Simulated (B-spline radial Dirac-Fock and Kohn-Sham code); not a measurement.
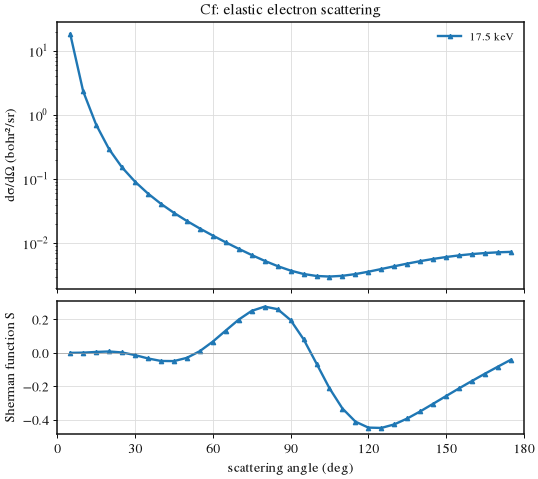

Figure. Differential cross section for elastic electron scattering and the Sherman function against angle at 17.5 keV, computed at the marked angles. It refers to atomic Cf. Computed with a B-spline radial atomic code: Dirac partial waves in the static Dirac–Fock field with Furness–McCarthy exchange, no polarisation or absorption.

Summarise the result.

At 17.5 keV the cross section is 18.4 bohr²/sr at 5°, 0.0038 at 90° and 0.0074 at 175°, with a minimum near 105°; among the marked angles the Sherman function is largest in size at 125° (−0.45), though it can peak far more sharply between them at a deep minimum; the integral is 2.98 bohr².
